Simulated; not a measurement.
# F2GaH (SMILES [F][GaH][F]): what the fields show

Input

```
crystal:
  periodic: [false, false, false]
  atoms:
    - {symbol: F, position_ang: [-1.012379, -0.497121, 1.241169]}
    - {symbol: Ga, position_ang: [-0.022720, 0.032192, -0.088907]}
    - {symbol: F, position_ang: [1.659895, -0.330672, 0.167678]}
    - {symbol: H, position_ang: [-0.569196, 0.735400, -1.340241]}
basis:
  gaussian: {orbitals: def2-TZVPP}
hamiltonian: {xc: pbe0, dispersion: d4}
output: {orbitals: {seedname: orbitals}}
```

Command:

```sh
dft run in.yaml --threads 4 --pin off --events-out ev --progress --plain --max-ram 10444MiB
```

Geometry: PBE0-D4/def2-TZVP.

These are results of RKS PBE0-D4/def2-TZVPP, not measurements.

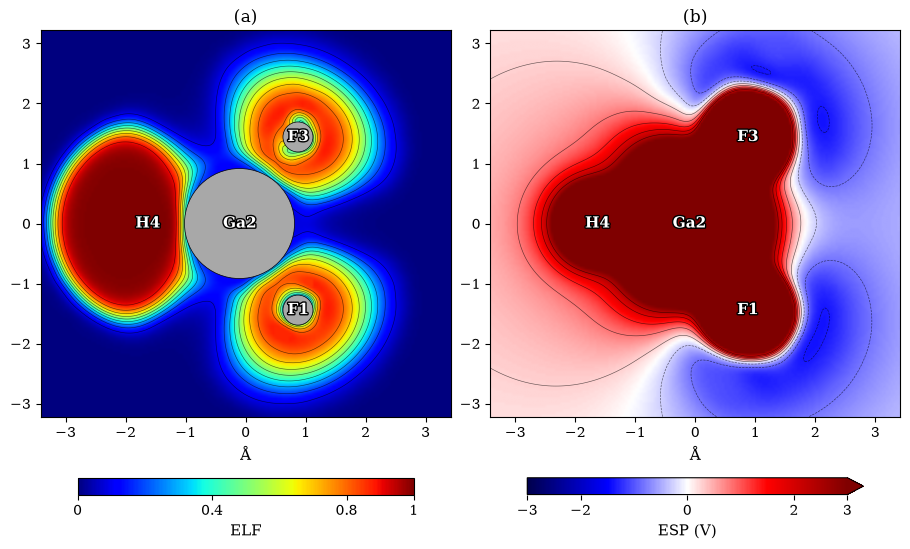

Figure 1. (a) ELF; (b) electrostatic potential on the molecular plane. Grey discs cover the atomic cores in the ELF map.

Question: What do the fields say about this system?

Answer: The section cuts through F, Ga and H sites. Ga–F (1.74 Å): the ELF peaks at about 0.80 in the valence shell of F, 0.5 Å from its nucleus, and is about 0.15 at the midpoint. Ga–H (1.54 Å): the ELF climbs to about 1 towards the hydrogen. The ELF also peaks beside F1 and F3, away from the bonds: lone-pair regions. In this plane, outside the dense part of the molecule, the potential is most negative (−1.4 V) near F1 and F3.

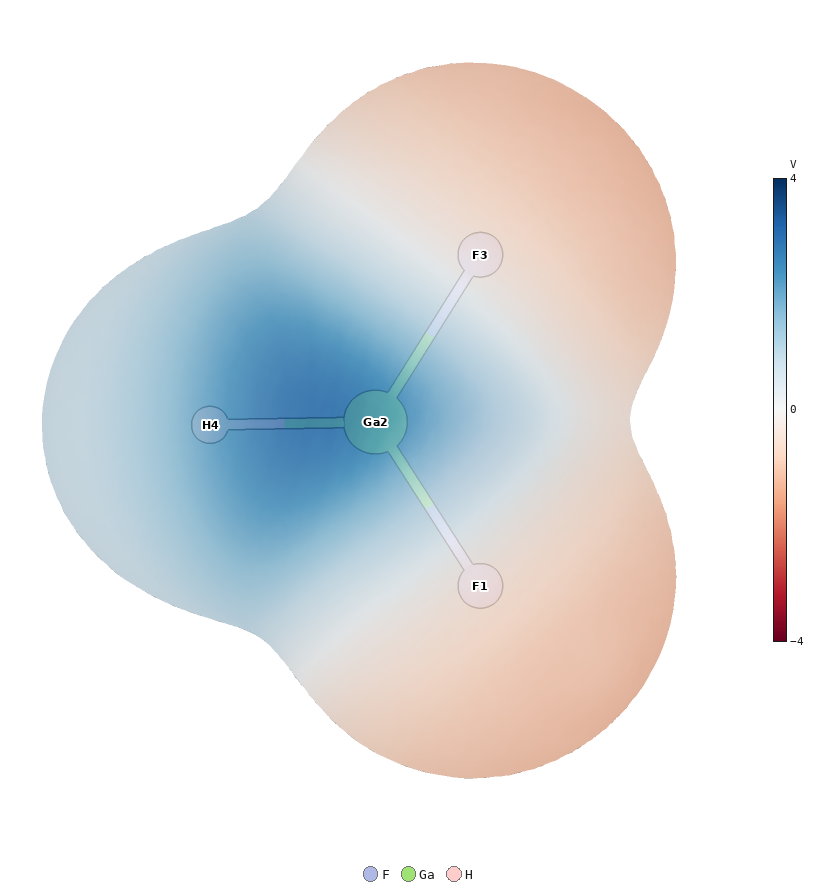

Figure 2. The electrostatic potential painted on the density surface at 0.001 e/bohr³, seen at a tilt; red is negative and blue positive.

Question: Which sites attract a positive test charge, and which a negative one?

Answer: A positive charge is drawn to the negative regions and a negative charge to the positive ones. The most negative region (about −1.1 V, or −25 kcal/mol for a unit charge) lies over F1 and F3, the most positive (about +3.1 V, or +71 kcal/mol for a unit charge) over Ga2.

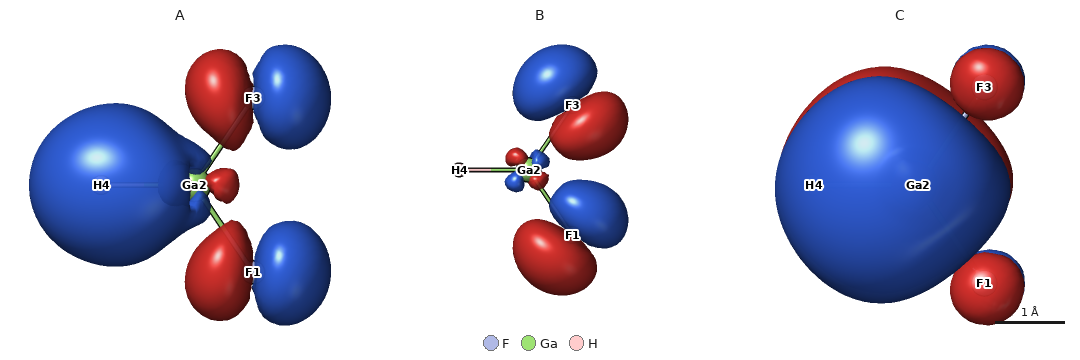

Figure 3. Three frontier orbitals at ±0.08 Å⁻³ᐟ² (red and blue are the two phases), in no order.

Question: Which picture is the HOMO−1, the HOMO and the LUMO?

Answer: B is the HOMO−1 (−10.98 eV). By Hirshfeld shares it lies mainly on F1 (about 45 %), F3 (about 45 %) and Ga2 (about 5 %); it is symmetric in the molecular plane (an in-plane orbital: σ, lone-pair or in-plane π type); largely a combination of lone pairs on F1 and F3. A is the HOMO (−10.39 eV). By Hirshfeld shares it lies mainly on H4 (about 30 %), Ga2 (about 25 %), F1 (about 25 %) and F3 (about 25 %); it is symmetric in the molecular plane (an in-plane orbital: σ, lone-pair or in-plane π type). C is the LUMO (−1.37 eV). By Hirshfeld shares it lies mainly on Ga2 (about 80 %) and H4 (about 10 %); it changes sign across the molecular plane (π type).

Question: What is the HOMO–LUMO gap?

Answer: 9.02 eV between the orbital energies.

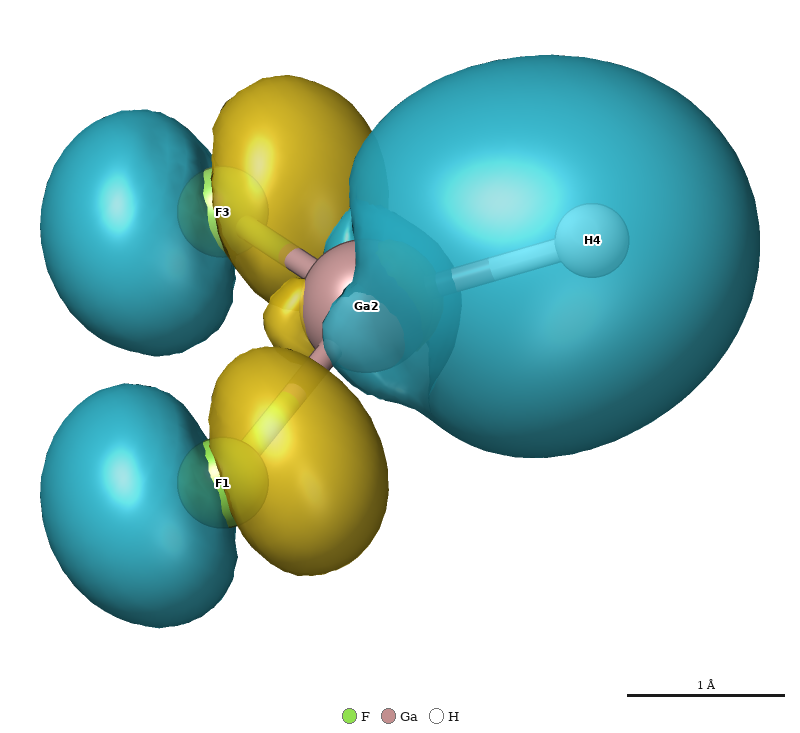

Figure 4. One frontier orbital at ±0.1 Å⁻³ᐟ² (yellow and cyan are the two phases), seen at an oblique angle.

Question: Which orbital is it: HOMO or LUMO?

Answer: The HOMO, at −10.39 eV. By Hirshfeld shares it lies mainly on H4 (about 30 %), Ga2 (about 25 %), F1 (about 25 %) and F3 (about 25 %); it is symmetric in the molecular plane (an in-plane orbital: σ, lone-pair or in-plane π type).

The PBE0-D4/def2-TZVPP single point behind this (4 atoms in its input) took 0.65 s of wall time on 4 threads of Arm Neoverse V2. The host was shared with other jobs. The program was a development build.
